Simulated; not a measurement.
# TiC (Fm-3m) under biaxial strain in the (001) plane

Wanted: the shifts of the zone-centre modes of TiC (Fm-3m) with strain.

Main program and level: unnamed code; DFT PBEsol, scalar-relativistic, plane waves, PAW; PAW set soft_1.

The database entry behind the starting cell differs from later determinations by our own check (0.1 to 0.3 % short, probably kX units), so it need not match the best structure at ambient conditions.

## (1) The structure

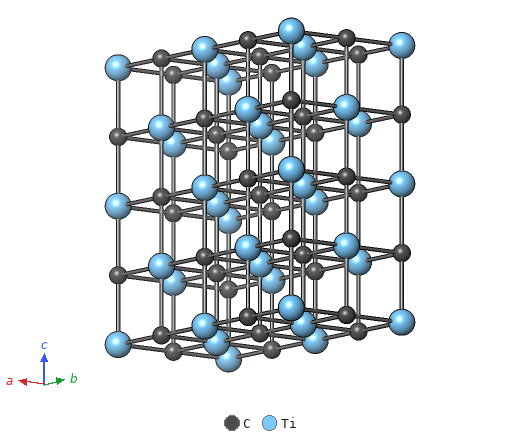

The cell as given, from a free direction (carbon dark grey, titanium blue). 1×2×2 cells are drawn. This picture shows the conventional cell, with its axes. Some periodic images of atoms are drawn too.

Coordinates:

```cif
data_structure
_symmetry_space_group_name_H-M 'Fm-3m'
_symmetry_Int_Tables_number 225
_cell_length_a 4.3186
_cell_length_b 4.3186
_cell_length_c 4.3186
_cell_angle_alpha 90.000
_cell_angle_beta 90.000
_cell_angle_gamma 90.000
_cell_volume 80.54
loop_
_atom_site_label
_atom_site_type_symbol
_atom_site_symmetry_multiplicity
_atom_site_Wyckoff_symbol
_atom_site_fract_x
_atom_site_fract_y
_atom_site_fract_z
_atom_site_occupancy
C1 C 4 b 0.50000 0.00000 0.00000 1
Ti1 Ti 4 a 0.00000 0.00000 0.00000 1
```

## (2) Relaxation

The cell and atoms are relaxed, since residual forces and stress would shift the frequencies.

Contents of input.yaml:

```yaml
crystal:
  lattice:
    - [0.0, 2.1593, 2.1593]
    - [2.1593, 0.0, 2.1593]
    - [2.1593, 2.1593, 0.0]
  atoms:
    - { symbol: C, position: [0.5, 0.5, 0.5] }
    - { symbol: Ti, position: [0.0, 0.0, 0.0] }
kpoints:
  mp_grid: { grid: [16, 16, 16] }
hamiltonian:
  xc: pbesol
  pseudopotentials: { kind: paw, paw: { folder: soft_1 }, xc_functional: pbe }
scf:
  occupations: { method: gaussian, width: 0.1 }
output:
  forces: true
  stress: true
  eigenvalues: true
relax:
  adjacent_minimum: "off"
  f_tol: 0.005
  max_steps: 80
  cell: { stress_tol: 0.05 }
```

Launch:

```
dft run input.yaml --threads 4 --pin off --max-ram 10240MiB --backend cpu --events-out ev --progress --plain --runs-dir out
```

Numbers of over 12 decimals in the logs are rounded to 6 here.

The program printed:

```text
Engine: dft, x86_64-unknown-linux-gnu
Pseudopotentials: kind: paw
Pseudopotential: C, paw, valence charge 4, recommended cutoff 420 eV (normal), soft_1/C.paw
Pseudopotential: Ti, paw, valence charge 12, recommended cutoff 420 eV (normal), soft_1/Ti.paw
Functional definition: PBEsol
  exchange = pbesol_x
  correlation = pbesol_c
Crystal: 2 atoms, lattice volume = 20.136 Å³
Basis set: ecut = 420 eV, 411 PW (Γ), exchange–correlation on 48×48×48 points (8 copies of the dense FFT grid, shifted against one another)
Bands: 12, of which v1, the nominal top of the filled ones, is band 8 counted from 1 (7 counted from 0)
Symmetry: 48 space group operations
Space group: Fm-3m (ITA 225), of the structure as read, at distance tolerance 2.7e-5 Å
k-points: 145 of 4096
Non-local potential: C, projectors of the file, l = 0: 2, l = 1: 2, l = 2: 1
Non-local potential: Ti, projectors of the file, l = 0: 3, l = 1: 2, l = 2: 3, l = 3: 1
PAW form: soft (Blöchl's): semilocal exchange-correlation on the pseudo side does not see the compensation charge
PAW frozen core: C, regenerated for the run's functional, and the local potential with it (the file was generated under x = pbe(κ = 0.804, μ = 0.219515), c = pbe(β = 0.066725))
PAW frozen core: Ti, regenerated for the run's functional, and the local potential with it (the file was generated under x = pbe(κ = 0.804, μ = 0.219515), c = pbe(β = 0.066725))
PAW one-centre angular grid: C, 110 points (default); XC on 64 Gauss nodes
PAW one-centre angular grid: Ti, 590 points (default); XC on 64 Gauss nodes
Initial density: superposition of atomic densities (chi_scale 0.1, normalization cell, long waves kept (reshape's long-wave potential 0.00 eV rms))
Initial wavefunctions: pseudopotential atomic-orbital guess
Functional: x = pbesol(κ = 0.804, μ = 0.123457), c = pbesol(β = 0.046)
SCF iter   1: F=—  HF=-2723.399516 eV  |F-HF|=—  |Δ(HF+E_count)|=         —  Δρ=1.37e-1  dr2=4.91e0  ethr=3.10e-3  ⟨swp⟩=4.3  Hψ=8551  notcnv=0
preconditioner: auto → none  [insulator: Δε(μ)=0.124 eV  Ē_g=9.081 eV  σ=0.100 eV  W_gap=0.57  n_scr=8 (ndim 8)  ℏωp=23.4 eV  f_vac=0.000  D(μ)=0.23/eV (n_scr^D=0)  ε∞_Penn≈7.6]
SCF iter   2: F=—  HF=-2722.548306 eV  |F-HF|=—  |Δ(HF+E_count)|=   8.51e-1  Δρ=5.13e-2  dr2=6.85e-1  ethr=3.10e-3  ⟨swp⟩=2.6  Hψ=3903  notcnv=0  defer=1
SCF iter   3: F=—  HF=-2722.420997 eV  |F-HF|=—  |Δ(HF+E_count)|=   1.27e-1  Δρ=5.91e-3  dr2=3.47e-3  ethr=3.10e-3  ⟨swp⟩=2.4  Hψ=2930  notcnv=0  defer=1
SCF iter   4: F=—  HF=-2722.420157 eV  |F-HF|=—  |Δ(HF+E_count)|=   8.40e-4  Δρ=1.43e-3  dr2=1.33e-4  ethr=2.17e-5  ⟨swp⟩=2.7  Hψ=4015  notcnv=0  defer=1
SCF iter   5: F=—  HF=-2722.420202 eV  |F-HF|=—  |Δ(HF+E_count)|=   4.46e-5  Δρ=2.98e-4  dr2=1.27e-5  ethr=8.33e-7  ⟨swp⟩=1.2  Hψ=1931  notcnv=0  defer=1
SCF iter   6: F=—  HF=-2722.420200 eV  |F-HF|=—  |Δ(HF+E_count)|=   1.55e-6  Δρ=2.31e-5  dr2=4.02e-8  ethr=6.25e-10  ⟨swp⟩=3.1  Hψ=6954  notcnv=0
SCF iter   7: F=-2722.420200 eV  HF=-2722.420200 eV  |F-HF|=1.12e-10  |Δ(HF+E_count)|=  2.14e-10  Δρ=1.48e-6  dr2=2.14e-10  ethr=2.51e-10  ⟨swp⟩=2.4  Hψ=5803  notcnv=0
SCF 1 converged in 7 iterations: F = -2722.420200 eV  dr2 = 2.14e-10
  greatest PAW one-centre occupation: 0.998 electrons in one spin orbital (limit 2), on the Ti atom at site 1 (counted from 0), in its partial waves of l = 0
relax step   1: F+E_penalty+E_count = -2722.42020021 eV  Δ(F+E_penalty+E_count) = +0.000e0 eV  max|allowed force component| = 1.814e-29 eV/Å  Δτ_max = 0.0000 Å  P = -4.622 GPa  Ω = 20.136 Å³  (7 SCF iters, dr2 threshold 1.00e-7 eV, accepted)
Crystal: 2 atoms, lattice volume = 19.821 Å³
Basis set: ecut = 420 eV, 387 PW (Γ), exchange–correlation on 48×48×48 points (8 copies of the dense FFT grid, shifted against one another)
Initial density: handed on by an earlier stage of this run
Initial wavefunctions: those handed on with the density
iter 1 solved again at ethr=2.26e-5 eV; its pass at ethr=3.10e-3 eV (dr2=3.61e-3 eV) is discarded
SCF iter   1: F=—  HF=-2722.426365 eV  |F-HF|=—  |Δ(HF+E_count)|=         —  Δρ=3.54e-3  dr2=3.26e-3  ethr=2.26e-5  ⟨swp⟩=1.0  Hψ=10624  notcnv=0
preconditioner: auto → none  [metal: Δε(μ)=0.013 eV  Ē_g=8.070 eV  σ=0.100 eV  W_gap=0.08  n_scr=8 (ndim 8)  ℏωp=23.6 eV  f_vac=0.000  D(μ)=0.40/eV (n_scr^D=0)]
SCF iter   2: F=—  HF=-2722.425848 eV  |F-HF|=—  |Δ(HF+E_count)|=   5.17e-4  Δρ=1.30e-3  dr2=4.59e-4  ethr=2.04e-5  ⟨swp⟩=1.8  Hψ=1910  notcnv=0
SCF iter   3: F=—  HF=-2722.425764 eV  |F-HF|=—  |Δ(HF+E_count)|=   8.45e-5  Δρ=1.26e-4  dr2=3.20e-6  ethr=2.87e-6  ⟨swp⟩=2.0  Hψ=2010  notcnv=0
SCF iter   4: F=—  HF=-2722.425762 eV  |F-HF|=—  |Δ(HF+E_count)|=   1.68e-6  Δρ=2.85e-5  dr2=5.85e-8  ethr=2.00e-8  ⟨swp⟩=2.2  Hψ=2194  notcnv=0
iter 5 did not close the SCF: its close was put off for the readings that it lacked (scf_convergence_deferred on its scf_iter line)
SCF iter   5: F=-2722.425762 eV  HF=-2722.425762 eV  |F-HF|=6.64e-11  |Δ(HF+E_count)|=   3.65e-8  Δρ=1.82e-6  dr2=3.06e-10  ethr=3.66e-10  ⟨swp⟩=2.6  Hψ=2689  notcnv=0
SCF iter   6: F=-2722.425762 eV  HF=-2722.425762 eV  |F-HF|=6.37e-12  |Δ(HF+E_count)|=  3.37e-11  Δρ=2.12e-7  dr2=9.50e-12  ethr=1.91e-12  ⟨swp⟩=1.0  Hψ=4488  notcnv=0
SCF 2 converged in 6 iterations: F = -2722.425762 eV  dr2 = 9.50e-12
relax step   2: F+E_penalty+E_count = -2722.42576197 eV  Δ(F+E_penalty+E_count) = -5.562e-3 eV  max|allowed force component| = 9.466e-30 eV/Å  Δτ_max = 0.0000 Å  P = -0.557 GPa  Ω = 19.821 Å³  energy of the carried Pulay correction = +4.247e-4 eV  (6 SCF iters, dr2 threshold 2.00e-7 eV, accepted)
Crystal: 2 atoms, lattice volume = 19.779 Å³
iter 1 solved again at ethr=4.14e-7 eV; its pass at ethr=3.10e-3 eV (dr2=6.62e-5 eV) is discarded
SCF iter   1: F=—  HF=-2722.425902 eV  |F-HF|=—  |Δ(HF+E_count)|=         —  Δρ=4.83e-4  dr2=6.05e-5  ethr=4.14e-7  ⟨swp⟩=1.0  Hψ=10035  notcnv=0
preconditioner: auto → none  [metal: Δε(μ)=0.013 eV  Ē_g=8.066 eV  σ=0.100 eV  W_gap=0.07  n_scr=8 (ndim 8)  ℏωp=23.6 eV  f_vac=0.000  D(μ)=0.39/eV (n_scr^D=0)]
SCF iter   2: F=—  HF=-2722.425893 eV  |F-HF|=—  |Δ(HF+E_count)|=   9.25e-6  Δρ=1.78e-4  dr2=8.58e-6  ethr=3.78e-7  ⟨swp⟩=1.8  Hψ=1917  notcnv=0
iter 3 did not close the SCF: its close was put off for the readings that it lacked (scf_convergence_deferred on its scf_iter line)
SCF iter   3: F=-2722.425891 eV  HF=-2722.425891 eV  |F-HF|=3.59e-8  |Δ(HF+E_count)|=   1.54e-6  Δρ=1.71e-5  dr2=5.83e-8  ethr=5.36e-8  ⟨swp⟩=2.0  Hψ=2016  notcnv=0
iter 4 did not close the SCF: its close was put off for the readings that it lacked (scf_convergence_deferred on its scf_iter line)
SCF iter   4: F=-2722.425891 eV  HF=-2722.425891 eV  |F-HF|=4.82e-10  |Δ(HF+E_count)|=  2.89e-10  Δρ=3.85e-6  dr2=1.08e-9  ethr=3.65e-10  ⟨swp⟩=2.1  Hψ=2179  notcnv=0
iter 5 did not close the SCF: its close was put off for the readings that it lacked (scf_convergence_deferred on its scf_iter line)
SCF iter   5: F=-2722.425891 eV  HF=-2722.425891 eV  |F-HF|=4.55e-13  |Δ(HF+E_count)|=  6.65e-10  Δρ=2.48e-7  dr2=5.67e-12  ethr=6.74e-12  ⟨swp⟩=2.6  Hψ=2641  notcnv=0
SCF iter   6: F=-2722.425891 eV  HF=-2722.425891 eV  |F-HF|=4.55e-13  |Δ(HF+E_count)|=    0.00e0  Δρ=3.21e-8  dr2=2.37e-13  ethr=1.00e-12  ⟨swp⟩=1.0  Hψ=4060  notcnv=0
SCF 3 converged in 6 iterations: F = -2722.425891 eV  dr2 = 2.37e-13
relax step   3: F+E_penalty+E_count = -2722.42589142 eV  Δ(F+E_penalty+E_count) = -1.295e-4 eV  max|allowed force component| = 2.695e-30 eV/Å  Δτ_max = 0.0000 Å  P = +0.015 GPa  Ω = 19.779 Å³  energy of the carried Pulay correction = +4.824e-4 eV  (6 SCF iters, dr2 threshold 2.00e-7 eV, accepted)
Initial wavefunctions: pseudopotential atomic-orbital guess (no wavefunctions were taken with the density)
iter 1 solved again at ethr=1.01e-9 eV; its pass at ethr=3.10e-3 eV (dr2=1.62e-7 eV) is discarded
SCF iter   1: F=—  HF=-2722.425431 eV  |F-HF|=—  |Δ(HF+E_count)|=         —  Δρ=4.94e-5  dr2=7.04e-8  ethr=1.01e-9  ⟨swp⟩=3.0  Hψ=13539  notcnv=0
preconditioner: auto → none  [metal: Δε(μ)=0.012 eV  Ē_g=8.063 eV  σ=0.100 eV  W_gap=0.07  n_scr=8 (ndim 8)  ℏωp=23.6 eV  f_vac=0.000  D(μ)=0.39/eV (n_scr^D=0)]
SCF iter   2: F=—  HF=-2722.425431 eV  |F-HF|=—  |Δ(HF+E_count)|=   4.54e-7  Δρ=2.45e-5  dr2=1.43e-8  ethr=4.40e-10  ⟨swp⟩=2.6  Hψ=2365  notcnv=0
SCF iter   3: F=—  HF=-2722.425431 eV  |F-HF|=—  |Δ(HF+E_count)|=   3.08e-8  Δρ=1.41e-6  dr2=7.38e-11  ethr=8.95e-11  ⟨swp⟩=2.4  Hψ=2580  notcnv=0
iter 4 did not close the SCF: its close was put off for the readings that it lacked (scf_convergence_deferred on its scf_iter line)
SCF iter   4: F=-2722.425431 eV  HF=-2722.425431 eV  |F-HF|=9.09e-13  |Δ(HF+E_count)|=  1.04e-10  Δρ=1.54e-7  dr2=2.89e-12  ethr=1.00e-12  ⟨swp⟩=2.0  Hψ=2587  notcnv=0
iter 5 did not close the SCF: its close was put off for the readings that it lacked (scf_convergence_deferred on its scf_iter line)
SCF iter   5: F=-2722.425431 eV  HF=-2722.425431 eV  |F-HF|=0.00e0  |Δ(HF+E_count)|=  9.09e-13  Δρ=3.76e-8  dr2=1.49e-13  ethr=1.00e-12  ⟨swp⟩=1.0  Hψ=1740  notcnv=0
iter 6 did not close the SCF: its close was put off for the readings that it lacked (scf_convergence_deferred on its scf_iter line)
SCF iter   6: F=-2722.425431 eV  HF=-2722.425431 eV  |F-HF|=0.00e0  |Δ(HF+E_count)|=  9.09e-13  Δρ=8.06e-9  dr2=1.10e-14  ethr=1.00e-12  ⟨swp⟩=1.0  Hψ=1740  notcnv=0
iter 7 did not close the SCF: its close was put off for the readings that it lacked (scf_convergence_deferred on its scf_iter line)
SCF iter   7: F=-2722.425431 eV  HF=-2722.425431 eV  |F-HF|=1.36e-12  |Δ(HF+E_count)|=  4.55e-13  Δρ=9.59e-10  dr2=9.75e-17  ethr=1.00e-12  ⟨swp⟩=1.0  Hψ=1740  notcnv=0
SCF iter   8: F=-2722.425431 eV  HF=-2722.425431 eV  |F-HF|=0.00e0  |Δ(HF+E_count)|=    0.00e0  Δρ=2.68e-10  dr2=1.74e-17  ethr=1.00e-12  ⟨swp⟩=1.8  Hψ=4262  notcnv=0
SCF 4 converged in 8 iterations: F = -2722.425431 eV  dr2 = 1.74e-17
relax step   4: F+E_penalty+E_count = -2722.42543116 eV  Δ(F+E_penalty+E_count) = +4.603e-4 eV  max|allowed force component| = 2.662e-30 eV/Å  Δτ_max = 0.0000 Å  P = -0.010 GPa  Ω = 19.779 Å³  stress off target by 1.01e-2 GPa  SCF on the basis re-selected at this cell (its energy is not comparable with the rows above)  (8 SCF iters)
basis re-selected at this cell: Δ(F+E_penalty+E_count) = +4.603e-4 eV, ΔP = -0.025 GPa vs the last step (what re-selecting the basis moved, of the pressure what is left beyond the Pulay correction that the steps carried, after the strain that the cell walked since its last selection, with what the two solves' SCF thresholds leave and, on support functions, any second-order correction that the steps lacked; it is no m [...]
SCF converged after 8 iterations
Free energy (F): -2722.425431 eV
Harris-Foulkes:  -2722.425431 eV  (|F-HF|=0.00e0)
Internal energy: -2722.423483 eV  (E = F + TS)
E sigma→0 (E₀):  -2722.424457 eV
Entropy (-TS):   -0.001948 eV (-0.974 meV/atom)
Fermi energy:    14.966068 eV
--- Per-component energies (eV) ---
  E_band       = -104.838173
  E_kinetic    = 367.205408
  E_local      = -813.407212  (includes V_loc(G=0)·N_el)
  E_nonlocal   = 84.510928
  E_hartree    = 320.811054
  E_xc         = -163.753385
  E_vxc        = -205.216395  (∫ρ·V_xc dr)
  E_paw        = -1112.189993  (= ΣΔE_a)
  E_vpaw       = -179.552947  (= ΣTr[D̂ρ^β])
  E_aug_tail   = -0.000063  (compensation charges beyond the density's cutoff)
  E_ewald      = -1405.760706
  E_core_change = 0.160485  (= ΣΔE_core)
  E_smearing   = -0.001948  (= −TS)
  E_closure    = 0.000000  (closes the sum)
  Σ components = -2722.425431   (vs F -2722.425431, Δ=0.00e0)
--- Forces (eV/Å), atoms counted from 1 ---
  atom   1  C      0.00000000    -0.00000000    -0.00000000
  atom   2  Ti    -0.00000000     0.00000000     0.00000000
  max |Σ_I F_I| component: 4.14e-30 eV/Å
--- Stress (GPa, compression-positive) ---
       -0.010097      -0.000000      -0.000000
       -0.000000      -0.010097      -0.000000
       -0.000000      -0.000000      -0.010097
  P = ⅓ Tr σ = -0.0101 GPa (-0.101 kbar)
--- Band table (eV; the first three rows and the last of 145) ---
  k-point 0: bands = [... 4 lower, 2.4835, 15.6539, 15.6539, 15.6539, 16.7167, 16.7167, 16.7167, 16.7731]
  k-point 1: bands = [... 4 lower, 2.5758, 15.2052, 15.4593, 15.4593, 16.0332, 16.0332, 16.9603, 17.7870]
  k-point 2: bands = [... 4 lower, 2.8466, 14.3128, 14.6834, 14.6834, 16.1017, 16.1017, 17.3018, 18.8878]
  k-point 144: bands = [... 4 lower, 5.4413, 11.7587, 11.7587, 12.2055, 17.8660, 17.8660, 18.6529, 20.3856]
--- Relaxed structure (3 steps of the walk, 3 accepted, 1 SCFs on fresh bases) ---
  F+E_penalty+E_count = -2722.42543116 eV   max|allowed force component| = 2.662e-30 eV/Å   (the final SCF, on the basis selected at the relaxed cell)
  cell:  # Å, volume = 19.7789 Å³
    - [0, 2.146466, 2.146466]
    - [2.146466, 0, 2.146466]
    - [2.146466, 2.146466, 0]
  atoms:
    - { symbol: C, position: [0.5, 0.5, 0.5] }
    - { symbol: Ti, position: [0, 0, 0] }
```

Wall time 1.2 s (4 threads of AMD EPYC 9R45, shared host); peak memory 0.42 GiB.

Relaxation path:

```csv
step,energy less that of the first step (eV),largest force component (eV/Å),pressure (GPa),volume (Å³)
1,0.0000,0.0000,-4.62,20.14
2,-0.0056,0.0000,-0.56,19.82
3,-0.0057,0.0000,0.02,19.78
4*,-0.0052,0.0000,-0.01,19.78
```

Relaxation steps marked * repeat the geometry before them on a plane-wave basis chosen anew for their cell, so energy and pressure can jump there.

Forces are held to the 48 operations that the run works with; a distortion that breaks them can't arise in this run.

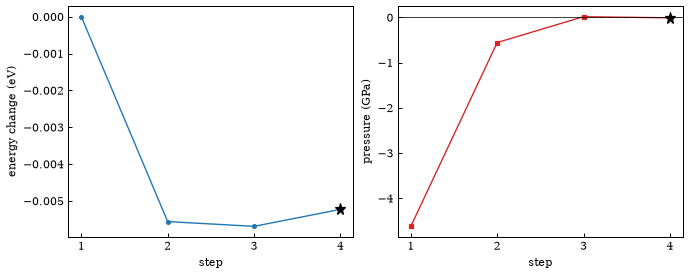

Energy and pressure along the relaxation. Stars mark steps on a basis chosen anew.

```csv
"conventional cell, symmetrised",before,after,change
a (Å),4.319,4.293,-0.6 %
b (Å),4.319,4.293,-0.6 %
c (Å),4.319,4.293,-0.6 %
volume (Å³/atom),10.07,9.89,-1.8 %
```

The relaxed structure:

```xyz
2
Lattice="0.0000 2.1465 2.1465 2.1465 0.0000 2.1465 2.1465 2.1465 0.0000" Properties=species:S:1:pos:R:3 pbc="T T T"
C     2.1465    2.1465    2.1465
Ti    0.0000    0.0000    0.0000
```

This step gave:

* pressure: -0.01010 GPa
* volume per atom: 9.889 Å³
* gap on the k-mesh: 0 eV

In this step the volume went from 10.07 to 9.89 Å³/atom.

## (3) Tight relaxation

Phonons need small forces and stress, so the relaxation is finished with tight tolerances on 16×16×16 k points.

input.yaml, the sections that differ from step 2:

```yaml
crystal:
  lattice:
    - [0.0, 2.1464662778, 2.1464662778]
    - [2.1464662778, 0.0, 2.1464662778]
    - [2.1464662778, 2.1464662778, 0.0]
  atoms:
    - { symbol: C, position: [0.5, 0.5, 0.5] }
    - { symbol: Ti, position: [0.0, 0.0, 0.0] }
scf:
  occupations: { method: methfessel_paxton, width: 0.2 }
output:
  forces: true
  stress: true
  eigenvalues: true
  write_density: true
  write_potential: true
  elf: true
  volumetric_format: npy
relax:
  adjacent_minimum: "off"
  f_tol: 0.001
  max_steps: 60
  cell: { stress_tol: 0.01 }
# kpoints, hamiltonian: as in step 2
```

The program printed:

```text
[...]
Crystal: 2 atoms, lattice volume = 19.779 Å³
Basis set: ecut = 420 eV, 387 PW (Γ), exchange–correlation on 48×48×48 points (8 copies of the dense FFT grid, shifted against one another)
Bands: 12, of which v1, the nominal top of the filled ones, is band 8 counted from 1 (7 counted from 0)
Symmetry: 48 space group operations
[...]
k-points: 145 of 4096
[...]
k-point 144: bands = [... 4 lower, 5.4421, 11.7593, 11.7593, 12.2062, 17.8665, 17.8665, 18.6532, 20.3861]
--- Relaxed structure (2 steps of the walk, 2 accepted, 2 SCFs on fresh bases) ---
[...]
cell:  # Å, volume = 19.7783 Å³
    - [0.0, 2.146443, 2.146443]
    - [2.146443, 0, 2.146443]
    - [2.146443, 2.146443, 0.0]
  atoms:
    - { symbol: C, position: [0.5, 0.5, 0.5] }
    - { symbol: Ti, position: [0, 0, 0] }
[key lines of the parts left out:]
SCF converged after 3 iterations
Free energy (F): -2722.424797 eV
Fermi energy:    14.968978 eV
P = ⅓ Tr σ = -0.0015 GPa (-0.015 kbar)
```

Wall time 1.1 s (4 threads); peak memory 0.42 GiB; 3.6 s of CPU time.

Little changed from the start: no atom moved by 0.005 Å and no cell edge by 0.1 %.

Numbers from this step:

```
pressure : -0.001471 GPa
```

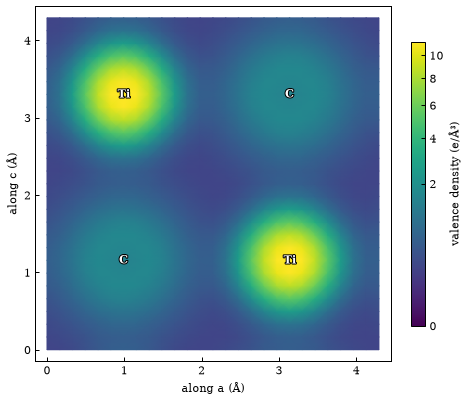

Valence density in the ac plane of the conventional cell at fractional y = 0.000, with atoms of C and Ti within 0.2 Å of it. It is the smooth field of the valence electrons, not physical close to the nuclei. The map starts off the cell's origin, so that atoms lie inside it. The colour scale is stretched toward low values.

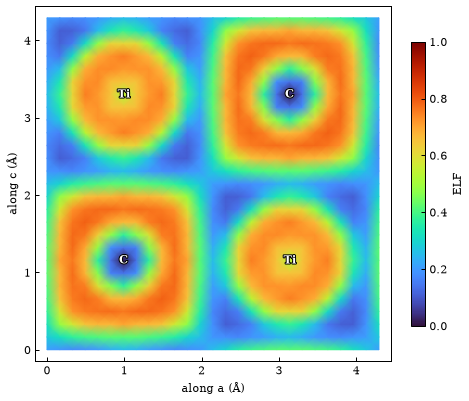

ELF in the ac plane of the conventional cell at fractional y = 0.000, with atoms of C and Ti within 0.2 Å of it. It is the smooth field of the valence electrons, not physical close to the nuclei. The map starts off the cell's origin, so that atoms lie inside it.

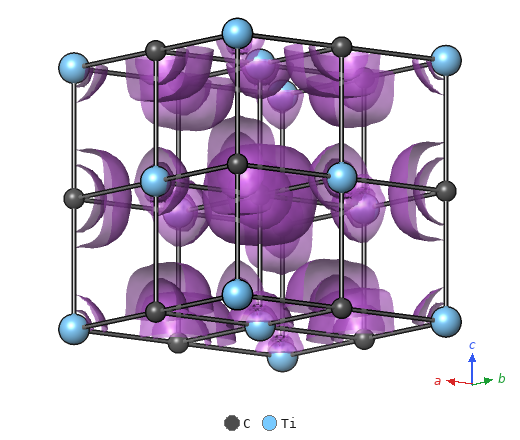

Surface of ELF = 0.71.

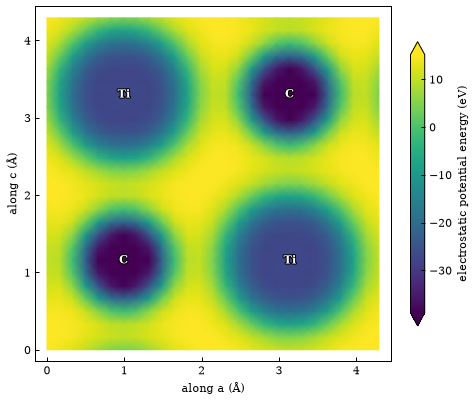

Electrostatic potential energy in the ac plane of the conventional cell at fractional y = 0.000, with atoms of C and Ti within 0.2 Å of it. With pseudopotentials it is smooth inside the atoms' cores, unlike the true potential. The map starts off the cell's origin, so that atoms lie inside it.

The forces vanish by symmetry and the pressure is -0.001 GPa, within the tolerances set. The cell now holds 9.89 Å³/atom.

(Part 1 of 2 ends here.)

[Logs are printed without paths, hosts, clocks, repeated set-up lines and the standing remarks that a program may print on its own settings, such as how far it seeks lower states.]

[Hosts, paths, dates, database ids (printed as entryN), source tags and the programs' standing remarks are cut or masked in the printed files.]
